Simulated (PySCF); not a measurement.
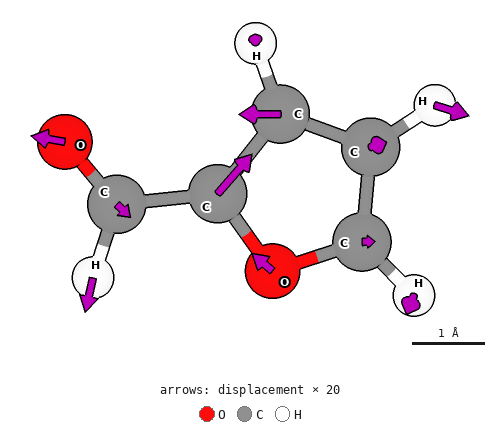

A relaxation of C5H4O2. The starting structure is drawn; purple arrows show the displacements, magnified 20 times. The two geometries are superimposed by the best rigid fit.

Style: ball-and-stick. Shown at a tilt.

The start comes from GFN2-xTB. Its atoms were then displaced at random by about 0.01 Å.

Method: PBE0-D3(BJ)/def2-TZVP geometry optimisation, gas phase (PySCF 2.14.0, density-fitted response routines). 

Question: Atoms of which element are displaced furthest, and by how much?

Answer: Carbon: up to 0.040 Å, against 0.028 Å for hydrogen.

Question: What happened in the run?

Answer: The largest move after the best rigid fit is that of a C atom, 0.040 Å. Largest moves by element: C 0.040 Å, H 0.028 Å, O 0.025 Å. Near-neighbour distances that change, for instance: C–C 1.420 → 1.365 Å, C–C 1.378 → 1.415 Å, C–O 1.176 → 1.207 Å, C–O 1.319 → 1.339 Å. Among the angles between lasting bonds that change: C–C–O 120.3° → 117.1°, C–C–O 107.0° → 109.7°, C–C–H 122.5° → 125.3°. Over 11 geometry steps the energy falls by 0.174 eV. Cost: 5.4 min on 2 threads of AMD EPYC, with other jobs on the host.
